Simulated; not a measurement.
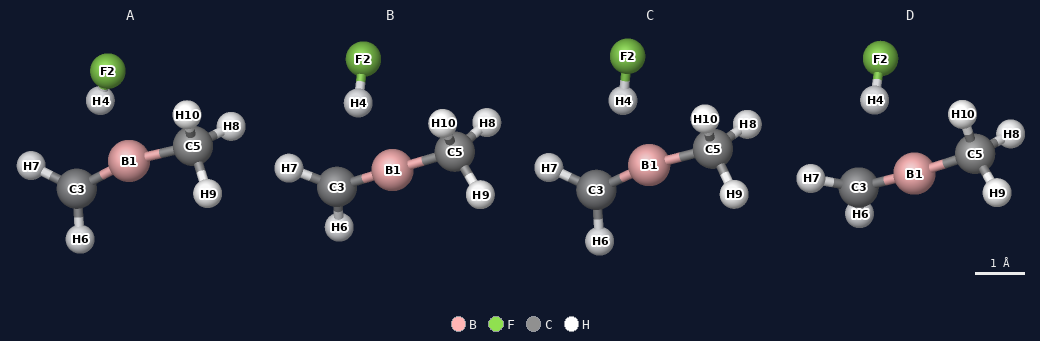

4 geometries from one relaxation of C$_{2}$H$_{6}$BF (started from a transition state, displaced along its imaginary mode), in shuffled order. Style: ball-and-stick. Shown at a tilt.

Level of theory: RKS PBE0-D4/def2-TZVP. Settings: force threshold 0.005 eV/Å; at most 200 steps.

Question: Put them in the order of the run, from the start to the converged end.

Answer: A, C, B, D. They are steps 0, 5, 10, 35, at +2.167 eV, +0.181 eV, +0.030 eV relative to the last. The largest move after the best rigid fit is that of H6, 0.87 Å. Largest moves by element: H 0.87 Å, F 0.82 Å, B 0.31 Å, C 0.22 Å. Among the contacts that change: B1–F2 2.131 → 3.077 Å, F2–H4 0.739 → 0.948 Å, B1–C5 1.535 → 1.517 Å, C3–H6 1.068 → 1.086 Å. Bond angles that change, for instance: B1–C5–H9 102.2° → 114.0°, C3–B1–C5 166.9° → 176.2°, B1–C3–H6 116.4° → 122.2°. The energy falls by 2.167 eV in 27 accepted moves (35 points after the start). The largest force component goes from 19 to 0.0039 eV/Å. The line search rejected the trial steps at points 2, 8, 12, 15, 17, 22, 24, 32 of the run.

Run time: the PBE0-D4/def2-TZVP run behind this (10 atoms in its input) took 43 s (wall time) on 4 threads of Intel Xeon Platinum 8375C. The command was `dft run in.yaml --threads 4 --pin off --events-out ev --progress --plain --max-ram 9574MiB`. The host was shared, so the time is rough. The program was a development build.
